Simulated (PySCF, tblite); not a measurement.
# C₂H₆BF: bond homolysis, EPR parameters, part 2 of 4

tblite 0.8.0 and PySCF 2.14.0. Atoms count from 0. Earlier steps stand in the parts before.

## 10. Harmonic vibrations (C2H5BF radical): PBE0-D3(BJ)/def2-SVP

The job: settings as JSON, then the geometry in Å.

```
{"job": {"xc": "PBE0", "basis": "def2-SVP", "d3": "d3bj", "grid": 2, "kind": "hessian"}, "charge": 0, "multiplicity": 2}
C     -1.304330     0.376007     0.155096
B      0.036714    -0.322265     0.458349
C      1.405835    -0.014245    -0.238412
F      0.027877    -1.252281     1.423396
H     -1.418892     1.141446    -0.618897
H     -2.219769     0.132488     0.706446
H      2.014749     0.598535     0.451583
H      1.981426    -0.937019    -0.413326
H      1.314491     0.543270    -1.180847
```

Output:

```text
coarse grid: 7448 points
cycle   1  E = -203.4744469761  dE =  1.152e-01  |g| = 3.522e-01  |ddm| = 2.037e+00
cycle   2  E = -203.4441330102  dE =  3.031e-02  |g| = 4.838e-01  |ddm| = 8.427e-01
cycle   3  E = -203.5255750926  dE = -8.144e-02  |g| = 5.362e-02  |ddm| = 5.003e-01
cycle   4  E = -203.5267973516  dE = -1.222e-03  |g| = 1.697e-02  |ddm| = 5.734e-02
cycle   5  E = -203.5269560202  dE = -1.587e-04  |g| = 3.520e-03  |ddm| = 1.811e-02
cycle   6  E = -203.5269647402  dE = -8.720e-06  |g| = 1.527e-03  |ddm| = 5.222e-03
final grid: 72088 points
cycle   7  E = -203.5524498566  dE = -2.176e-05  |g| = 3.879e-03  |ddm| = 1.099e-02
cycle   8  E = -203.5524493250  dE =  5.316e-07  |g| = 4.084e-03  |ddm| = 7.306e-03
cycle   9  E = -203.5524578843  dE = -8.559e-06  |g| = 2.039e-04  |ddm| = 3.718e-03
cycle  10  E = -203.5524579113  dE = -2.703e-08  |g| = 1.321e-04  |ddm| = 3.290e-04
cycle  11  E = -203.5524579243  dE = -1.298e-08  |g| = 3.808e-05  |ddm| = 1.957e-04
cycle  12  E = -203.5524579251  dE = -7.681e-10  |g| = 2.422e-05  |ddm| = 5.855e-05
cycle  13  E = -203.5524579253  dE = -2.713e-10  |g| = 3.997e-06  |ddm| = 2.830e-05
cycle  14  E = -203.5524579254  dE = -9.550e-12  |g| = 6.956e-07  |ddm| = 5.277e-06
converged SCF energy = -203.5524579254

mode    cm-1
  1      55.6
  2     268.0
  3     302.8
  4     395.7
  5     431.7
  6     690.9
  7     746.4
  8     812.8
  9     861.0
 10     874.0
 11    1201.7
 12    1302.8
 13    1364.3
 14    1418.0
 15    1435.4
 16    1445.8
 17    3047.2
 18    3132.0
 19    3155.5
 20    3175.7
 21    3261.0
ZPE 175.720  H(298)-E 192.880  G(298)-E 101.062 kJ/mol  S 307.96 J/(mol K)
```

It took 3.8 min on 1 thread of Arm Neoverse N1, shared host; peak memory 1.4 GiB.

Zero-point energy 175.72 kJ/mol (xTB gave 171.62).

## 11. Single point (C2H5BF radical): M06-2X/def2-TZVP

Geometry: PBE0-D3(BJ)/def2-SVP.

Settings changed since step 10:

```diff
@@ -1,2 +1,2 @@
-{"job": {"xc": "PBE0", "basis": "def2-SVP", "d3": "d3bj", "grid": 2, "kind": "hessian"}, "charge": 0, "multiplicity": 2}
+{"job": {"kind": "sp", "xc": "M06-2X", "basis": "def2-TZVP", "grid": 3}, "charge": 0, "multiplicity": 2}
 C     -1.304330     0.376007     0.155096
```

Output:

```text
coarse grid: 33200 points
cycle   1  E = -203.8804132895  dE =  2.422e-01  |g| = 3.278e-01  |ddm| = 1.430e+00
cycle   2  E = -203.8863565967  dE = -5.943e-03  |g| = 3.652e-01  |ddm| = 4.061e-01
cycle   3  E = -203.9252154811  dE = -3.886e-02  |g| = 3.271e-02  |ddm| = 1.911e-01
cycle   4  E = -203.9256497310  dE = -4.342e-04  |g| = 1.825e-02  |ddm| = 3.363e-02
cycle   5  E = -203.9258259690  dE = -1.762e-04  |g| = 3.847e-03  |ddm| = 1.375e-02
cycle   6  E = -203.9258398681  dE = -1.390e-05  |g| = 1.313e-03  |ddm| = 4.748e-03
cycle   7  E = -203.9258421360  dE = -2.268e-06  |g| = 6.689e-04  |ddm| = 2.210e-03
final grid: 105584 points
cycle   8  E = -203.9265145155  dE = -7.727e-06  |g| = 1.994e-03  |ddm| = 8.514e-03
cycle   9  E = -203.9265145865  dE = -7.103e-08  |g| = 2.137e-03  |ddm| = 2.038e-03
cycle  10  E = -203.9265159977  dE = -1.411e-06  |g| = 1.795e-04  |ddm| = 9.862e-04
cycle  11  E = -203.9265160154  dE = -1.768e-08  |g| = 1.153e-04  |ddm| = 1.789e-04
cycle  12  E = -203.9265160237  dE = -8.327e-09  |g| = 1.955e-05  |ddm| = 9.884e-05
converged SCF energy = -203.9265160237
```

It took 31 s on 1 thread of Arm Neoverse N1, shared host; peak memory 0.73 GiB.

## 12. Relaxing the molecule with GFN2-xTB

This step treats CH₃BF radical, labelled `C[B]F` (the label fixes atoms and charge, not where charge and spin sit).

The job: settings as JSON, then the geometry in Å.

```
{"job": {"kind": "relax", "xc": "GFN2-xTB", "basis": "xTB"}, "charge": 0, "multiplicity": 2}
B      0.014800    -0.394300     0.376900
C      1.358400    -0.040200    -0.320100
F      0.020600    -1.347000     1.324400
H      1.878300     0.703700     0.328300
H      2.030600    -0.927700    -0.347400
H      1.256700     0.412200    -1.297800
```

Output:

```text
step      E/eV     max force
  0    -260.63159    1.106
  1    -260.66284    0.317
  2    -260.66586    0.203
  3    -260.66859    0.164
  4    -260.67001    0.121
  5    -260.67062    0.057
  6    -260.67081    0.040
  7    -260.67092    0.034
  8    -260.67099    0.030
  9    -260.67107    0.034
 10    -260.67115    0.034
 11    -260.67123    0.033
 12    -260.67130    0.029
 13    -260.67138    0.041
 14    -260.67148    0.041
 15    -260.67158    0.038
 16    -260.67167    0.031
 17    -260.67174    0.029
 18    -260.67185    0.050
 19    -260.67203    0.066
 20    -260.67230    0.081
 21    -260.67262    0.072
 22    -260.67303    0.069
 23    -260.67352    0.104
 24    -260.67405    0.103
 25    -260.67420    0.127
 26    -260.67403    0.173
 27    -260.67457    0.032
 28    -260.67463    0.027
 29    -260.67485    0.042
 30    -260.67492    0.038
 31    -260.67499    0.022
 32    -260.67501    0.015
 33    -260.67503    0.016
 34    -260.67506    0.023
 35    -260.67508    0.016
 36    -260.67509    0.008
```

The steps of the relaxation: (not every step is listed)

```csv
step,energy from step 0 (eV),largest force (eV/Å)
0,0.0000,1.1055
1,-0.0312,0.3167
2,-0.0343,0.2028
3,-0.0370,0.1640
4,-0.0384,0.1206
5,-0.0390,0.0570
6,-0.0392,0.0400
7,-0.0393,0.0340
8,-0.0394,0.0299
10,-0.0396,0.0338
12,-0.0397,0.0292
14,-0.0399,0.0412
16,-0.0401,0.0312
18,-0.0403,0.0496
20,-0.0407,0.0805
22,-0.0414,0.0692
24,-0.0425,0.1027
26,-0.0424,0.1728
28,-0.0430,0.0272
30,-0.0433,0.0383
31,-0.0434,0.0217
32,-0.0434,0.0150
33,-0.0434,0.0158
34,-0.0435,0.0228
35,-0.0435,0.0157
36,-0.0435,0.0081
```

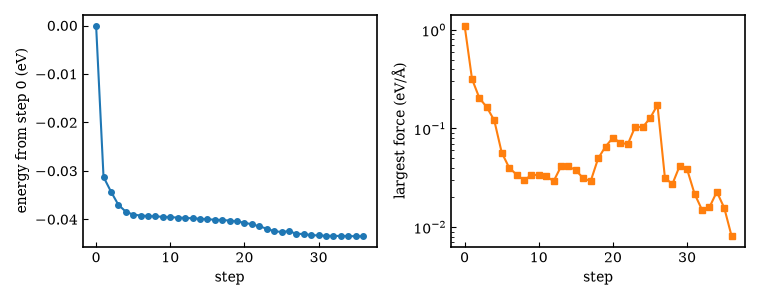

Energy and force, step by step.

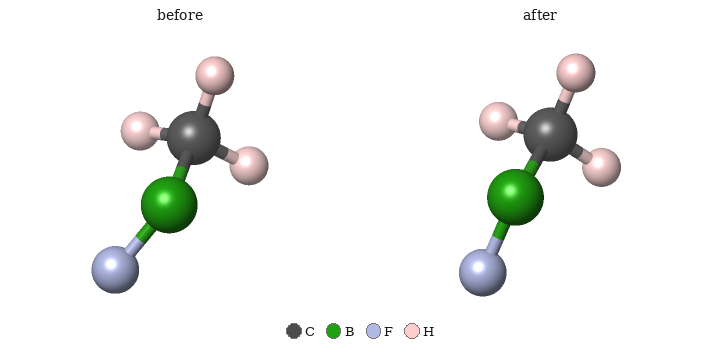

The geometry before (left) and after (right).

Distances of close pairs at the start and the end, largest changes first:

```
 bond  before (Å)  after (Å)  change (Å)
C1–H3       1.115      1.091      -0.025
B0–F2       1.344      1.319      -0.025
B0–C1       1.554      1.578      +0.024
C1–H4       1.114      1.091      -0.023
C1–H5       1.082      1.086      +0.004
```

The next job starts from the end point, and lists it.

## 13. Infrared spectrum with GFN2-xTB

The job: settings as JSON, then the geometry in Å.

```
{"job": {"kind": "ir", "xc": "GFN2-xTB", "basis": "xTB"}, "charge": 0, "multiplicity": 2}
B     -0.000296    -0.551039     0.286805
C      1.364688    -0.045391    -0.322739
F      0.023217    -1.199181     1.435440
H      1.841765     0.629453     0.389031
H      2.034846    -0.896737    -0.448099
H      1.295173     0.469651    -1.276131
```

Output:

```text
mode    cm-1     km/mol
  1      71.5      2.73
  2     356.4      6.43
  3     690.2     19.09
  4     871.5      7.63
  5     953.6     77.43
  6    1266.3    272.54
  7    1351.8     12.71
  8    1460.0      4.02
  9    1476.5      2.34
 10    2985.5     11.66
 11    2989.6     14.20
 12    3050.4     25.79
ZPE 104.812  H(298)-E 118.401  G(298)-E 36.507 kJ/mol  S 274.67 J/(mol K)
```

The strongest bands and the atoms that carry them (share of the mass-weighted mode):

```
cm⁻¹  km/mol                               atoms
 690    19.1           H3 37 %, H4 36 %, C1 15 %
 872     7.6           H5 42 %, C1 28 %, F2 12 %
 954    77.4                    B0 52 %, C1 27 %
1266   272.5                    B0 66 %, F2 28 %
1352    12.7  H3 31 %, H4 31 %, H5 21 %, C1 16 %
2986    11.7                    H4 51 %, H3 40 %
2990    14.2                    H3 53 %, H4 42 %
3050    25.8                             H5 93 %
```

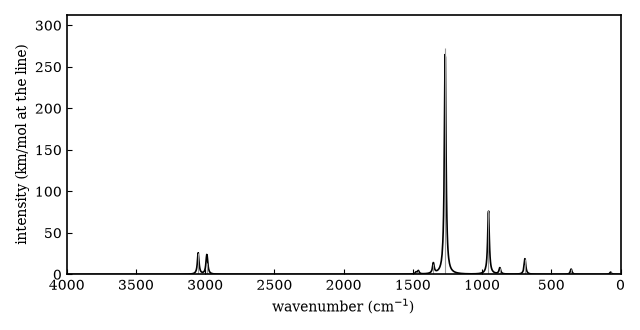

The infrared spectrum from these modes, unscaled. Lines are broadened to a width of 14 cm⁻¹ (Lorentzian).

## 14. Geometry optimisation at PBE0-D3(BJ)/def2-SVP

This step treats CH3BF radical, labelled `C[B]F` (the label fixes atoms and charge, not where charge and spin sit).

Settings changed since step 13:

```diff
@@ -1,2 +1,2 @@
-{"job": {"kind": "ir", "xc": "GFN2-xTB", "basis": "xTB"}, "charge": 0, "multiplicity": 2}
+{"job": {"xc": "PBE0", "basis": "def2-SVP", "d3": "d3bj", "grid": 1, "kind": "geom"}, "charge": 0, "multiplicity": 2}
 B     -0.000296    -0.551039     0.286805
```

Output:

```text
step   0  E = -164.28199059  max force = 0.013538
step   1  E = -164.28305912  max force = 0.002401
step   2  E = -164.28311325  max force = 0.001523
step   3  E = -164.28312096  max force = 0.000245
optimisation converged
```

It took 8.5 s on 1 thread of Arm Neoverse N1, shared host.

Along the way:

```
step  energy from step 0 (eV)  largest force component (eV/Å)
   0                   0.0000                          0.6962
   1                  -0.0291                          0.1235
   2                  -0.0305                          0.0783
   3                  -0.0308                          0.0126
```

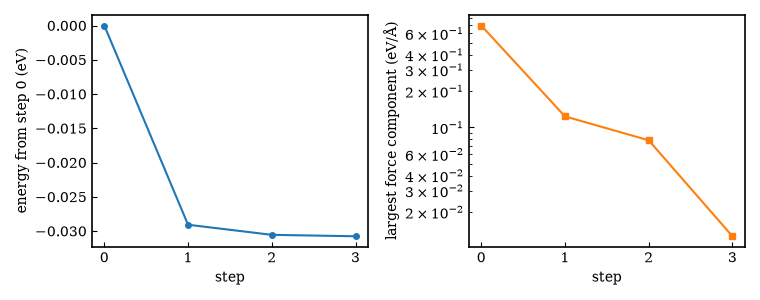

Energy and force, step by step.

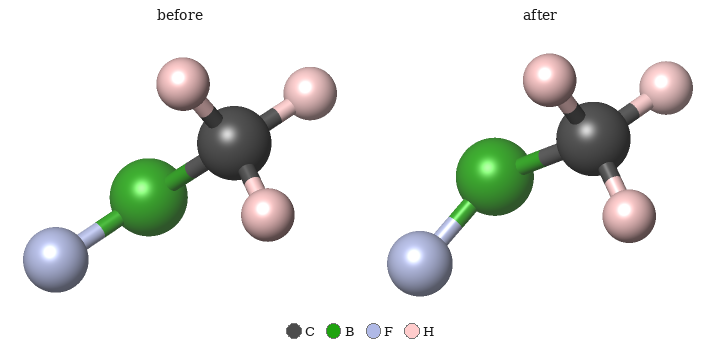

The geometry before (left) and after (right).

Distances of close pairs at the start and the end, largest changes first:

```
 bond  before (Å)  after (Å)  change (Å)
B0–C1       1.578      1.557      -0.021
C1–H3       1.091      1.106      +0.016
C1–H4       1.091      1.103      +0.013
C1–H5       1.086      1.097      +0.012
B0–F2       1.319      1.312      -0.007
```

The next job starts from the end point, and lists it.

```
                         at the end point                 value
  point group (found at 0.08 Å tolerance)                    C1
rotational constants (GHz, main isotopes)  72.055, 8.652, 8.115
                        dipole moment (D)                  1.38
                                     ⟨S²⟩                 0.751
```

## 15. Harmonic vibrations (CH₃BF radical): PBE0-D3(BJ)/def2-SVP

The job: settings as JSON, then the geometry in Å.

```
{"job": {"xc": "PBE0", "basis": "def2-SVP", "d3": "d3bj", "grid": 2, "kind": "hessian"}, "charge": 0, "multiplicity": 2}
B      0.055366    -0.369150     0.443192
C      1.373635    -0.052714    -0.322160
F     -0.021750    -1.297924     1.366520
H      1.964321     0.609429     0.338591
H      1.971868    -0.963750    -0.493120
H      1.216129     0.482201    -1.267406
```

Output:

```text
coarse grid: 5120 points
cycle   1  E = -164.2165782905  dE =  1.381e-01  |g| = 3.323e-01  |ddm| = 1.810e+00
cycle   2  E = -164.1807337780  dE =  3.584e-02  |g| = 4.800e-01  |ddm| = 5.882e-01
cycle   3  E = -164.2608994016  dE = -8.017e-02  |g| = 4.928e-02  |ddm| = 3.605e-01
cycle   4  E = -164.2619040599  dE = -1.005e-03  |g| = 1.577e-02  |ddm| = 5.103e-02
cycle   5  E = -164.2620619000  dE = -1.578e-04  |g| = 2.049e-03  |ddm| = 2.489e-02
cycle   6  E = -164.2620668984  dE = -4.998e-06  |g| = 7.346e-04  |ddm| = 4.964e-03
final grid: 50136 points
cycle   7  E = -164.2830658053  dE = -2.030e-05  |g| = 3.262e-03  |ddm| = 9.455e-03
cycle   8  E = -164.2830649230  dE =  8.823e-07  |g| = 3.542e-03  |ddm| = 5.864e-03
cycle   9  E = -164.2830713548  dE = -6.432e-06  |g| = 8.583e-05  |ddm| = 3.035e-03
cycle  10  E = -164.2830713591  dE = -4.289e-09  |g| = 6.056e-05  |ddm| = 2.443e-04
cycle  11  E = -164.2830713608  dE = -1.640e-09  |g| = 2.278e-05  |ddm| = 6.663e-05
cycle  12  E = -164.2830713611  dE = -3.312e-10  |g| = 7.174e-06  |ddm| = 3.303e-05
cycle  13  E = -164.2830713612  dE = -1.119e-10  |g| = 2.006e-06  |ddm| = 2.880e-05
cycle  14  E = -164.2830713612  dE = -1.683e-11  |g| = 5.523e-07  |ddm| = 1.346e-05
converged SCF energy = -164.2830713612

mode    cm-1
  1      73.6
  2     382.2
  3     658.5
  4     844.5
  5     973.8
  6    1272.4
  7    1379.8
  8    1407.2
  9    1429.5
 10    3036.5
 11    3126.3
 12    3187.8
ZPE 106.301  H(298)-E 119.854  G(298)-E 38.098 kJ/mol  S 274.21 J/(mol K)
```

It took 61 s on 1 thread of Arm Neoverse N1, shared host; peak memory 0.98 GiB.

Zero-point energy 106.30 kJ/mol (xTB gave 104.81).

## 16. Single point (CH₃BF radical): M06-2X/def2-TZVP

Geometry: PBE0-D3(BJ)/def2-SVP.

The job: settings as JSON, then the geometry in Å.

```
{"job": {"kind": "sp", "xc": "M06-2X", "basis": "def2-TZVP", "grid": 3}, "charge": 0, "multiplicity": 2}
B      0.055366    -0.369150     0.443192
C      1.373635    -0.052714    -0.322160
F     -0.021750    -1.297924     1.366520
H      1.964321     0.609429     0.338591
H      1.971868    -0.963750    -0.493120
H      1.216129     0.482201    -1.267406
```

Output:

```text
coarse grid: 23080 points
cycle   1  E = -164.5476356094  dE =  2.167e-01  |g| = 3.021e-01  |ddm| = 1.427e+00
cycle   2  E = -164.5526106349  dE = -4.975e-03  |g| = 3.493e-01  |ddm| = 4.052e-01
cycle   3  E = -164.5887411662  dE = -3.613e-02  |g| = 3.347e-02  |ddm| = 1.586e-01
cycle   4  E = -164.5895748816  dE = -8.337e-04  |g| = 1.774e-02  |ddm| = 6.843e-02
cycle   5  E = -164.5898244671  dE = -2.496e-04  |g| = 5.141e-03  |ddm| = 3.642e-02
cycle   6  E = -164.5898552560  dE = -3.079e-05  |g| = 1.542e-03  |ddm| = 1.471e-02
cycle   7  E = -164.5898587589  dE = -3.503e-06  |g| = 3.978e-04  |ddm| = 5.337e-03
final grid: 71856 points
cycle   8  E = -164.5903349173  dE = -4.743e-06  |g| = 1.671e-03  |ddm| = 6.759e-03
cycle   9  E = -164.5903349304  dE = -1.307e-08  |g| = 1.810e-03  |ddm| = 1.913e-03
cycle  10  E = -164.5903358378  dE = -9.074e-07  |g| = 1.564e-04  |ddm| = 7.659e-04
cycle  11  E = -164.5903358537  dE = -1.592e-08  |g| = 9.671e-05  |ddm| = 2.266e-04
cycle  12  E = -164.5903358601  dE = -6.339e-09  |g| = 1.922e-05  |ddm| = 1.226e-04
converged SCF energy = -164.5903358601
```

It took 14 s on 1 thread of Arm Neoverse N1, shared host.

## 17. Optimising the geometry with GFN2-xTB

This step treats C₂H₆B radical, labelled `C[B]C` (the label fixes atoms and charge, not where charge and spin sit).

The job: settings as JSON, then the geometry in Å.

```
{"job": {"kind": "relax", "xc": "GFN2-xTB", "basis": "xTB"}, "charge": 0, "multiplicity": 2}
C     -1.353700     0.291800     0.045200
B     -0.012200    -0.379500     0.359100
C      1.386600    -0.056500    -0.293900
H     -1.785500    -0.188900    -0.865400
H     -1.262500     1.355500    -0.206400
H     -2.122400     0.190000     0.846900
H      1.881300     0.694900     0.337900
H      2.045200    -0.914800    -0.353700
H      1.276700     0.407000    -1.290300
```

Output:

```text
step      E/eV     max force
  0    -230.10609    1.184
  1    -230.13822    0.267
  2    -230.14179    0.188
  3    -230.14447    0.168
  4    -230.14566    0.091
  5    -230.14618    0.066
  6    -230.14652    0.067
  7    -230.14683    0.060
  8    -230.14705    0.044
  9    -230.14722    0.031
 10    -230.14734    0.041
 11    -230.14741    0.034
 12    -230.14747    0.033
 13    -230.14755    0.044
 14    -230.14766    0.045
 15    -230.14779    0.048
 16    -230.14790    0.031
 17    -230.14797    0.024
 18    -230.14803    0.028
 19    -230.14808    0.030
 20    -230.14812    0.019
 21    -230.14814    0.014
 22    -230.14815    0.013
 23    -230.14817    0.023
 24    -230.14819    0.028
 25    -230.14821    0.018
 26    -230.14822    0.005
```

Along the way:

| step | energy from step 0 (eV) | largest force (eV/Å) |
| --- | --- | --- |
| 0 | 0.0000 | 1.1840 |
| 1 | -0.0321 | 0.2669 |
| 2 | -0.0357 | 0.1876 |
| 3 | -0.0384 | 0.1681 |
| 4 | -0.0396 | 0.0909 |
| 5 | -0.0401 | 0.0658 |
| 6 | -0.0404 | 0.0666 |
| 7 | -0.0407 | 0.0601 |
| 8 | -0.0410 | 0.0439 |
| 9 | -0.0411 | 0.0310 |
| 10 | -0.0413 | 0.0412 |
| 11 | -0.0413 | 0.0339 |
| 12 | -0.0414 | 0.0331 |
| 13 | -0.0415 | 0.0442 |
| 14 | -0.0416 | 0.0452 |
| 15 | -0.0417 | 0.0482 |
| 16 | -0.0418 | 0.0309 |
| 17 | -0.0419 | 0.0244 |
| 18 | -0.0419 | 0.0285 |
| 19 | -0.0420 | 0.0302 |
| 20 | -0.0420 | 0.0191 |
| 21 | -0.0421 | 0.0139 |
| 22 | -0.0421 | 0.0134 |
| 23 | -0.0421 | 0.0235 |
| 24 | -0.0421 | 0.0278 |
| 25 | -0.0421 | 0.0180 |
| 26 | -0.0421 | 0.0054 |

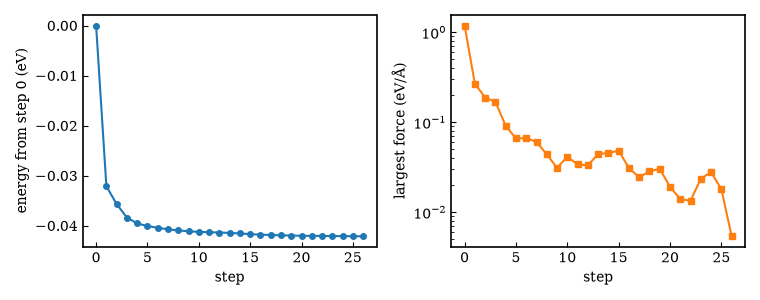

Energy and largest force along the relaxation.

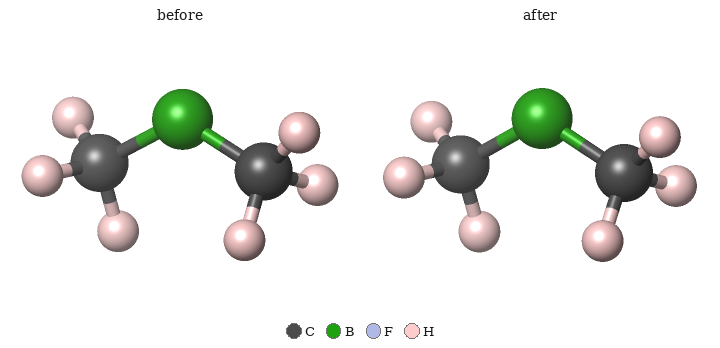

The geometry before (left) and after (right).

Distances of close pairs at the start and the end, largest changes first:

```csv
bond,before (Å),after (Å),change (Å)
C0–B1,1.533,1.562,+0.029
C0–H5,1.115,1.090,-0.026
C0–H3,1.117,1.092,-0.024
B1–C2,1.577,1.562,-0.015
C2–H8,1.104,1.094,-0.011
C2–H6,1.099,1.092,-0.007
C2–H7,1.084,1.090,+0.006
C0–H4,1.097,1.093,-0.004
```

The final coordinates are the input of the step that follows.

## 18. Vibrational analysis with GFN2-xTB

The job: settings as JSON, then the geometry in Å.

```
{"job": {"kind": "ir", "xc": "GFN2-xTB", "basis": "xTB"}, "charge": 0, "multiplicity": 2}
C     -1.359139     0.290224     0.045745
B     -0.002688    -0.410800     0.374404
C      1.366164    -0.055517    -0.289192
H     -1.769111    -0.186350    -0.847696
H     -1.236350     1.349407    -0.195747
H     -2.128664     0.216349     0.813721
H      1.857864     0.692431     0.336470
H      2.067335    -0.885184    -0.375608
H      1.258025     0.388968    -1.282607
```

Output:

```text
mode    cm-1     km/mol
  1      80.8      2.05
  2      93.2      2.66
  3     281.2      0.02
  4     675.0      0.99
  5     723.8     61.04
  6     814.3      4.53
  7     833.9     16.01
  8    1010.2     68.98
  9    1146.7    153.60
 10    1368.4     23.74
 11    1375.0      6.58
 12    1465.6      1.24
 13    1467.0      2.31
 14    1488.7      4.77
 15    1490.6      0.14
 16    2929.9     17.14
 17    2940.1     65.87
 18    2972.8     19.29
 19    2978.4     29.56
 20    3002.0     59.96
 21    3003.6     18.03
ZPE 192.247  H(298)-E 208.539  G(298)-E 121.077 kJ/mol  S 293.35 J/(mol K)
```

Which atoms move in the most intense modes:

```csv
cm⁻¹,km/mol,atoms
724,61.0,"H6 32 %, H8 14 %, H3 12 %, C2 11 %"
1010,69.0,"B1 34 %, H8 16 %, H4 14 %, C2 11 %"
1147,153.6,"B1 67 %, C0 12 %, C2 12 %"
1368,23.7,"H3 22 %, H4 20 %, H5 15 %, C0 12 %"
2940,65.9,"H4 78 %, H8 14 %"
2973,19.3,H3 86 %
2978,29.6,H6 83 %
3002,60.0,"H5 72 %, H7 15 %"
```

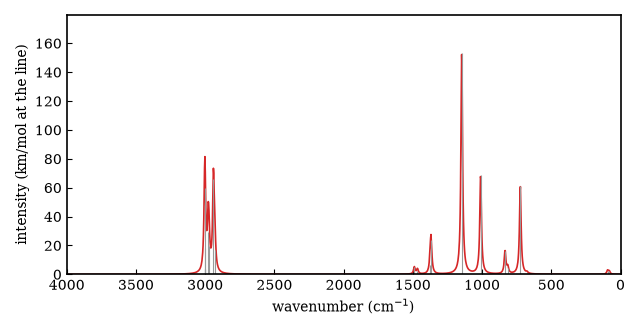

The infrared spectrum from these modes, unscaled. Lines are broadened to a width of 14 cm⁻¹ (Lorentzian).

(Part 2 of 4 ends here.)
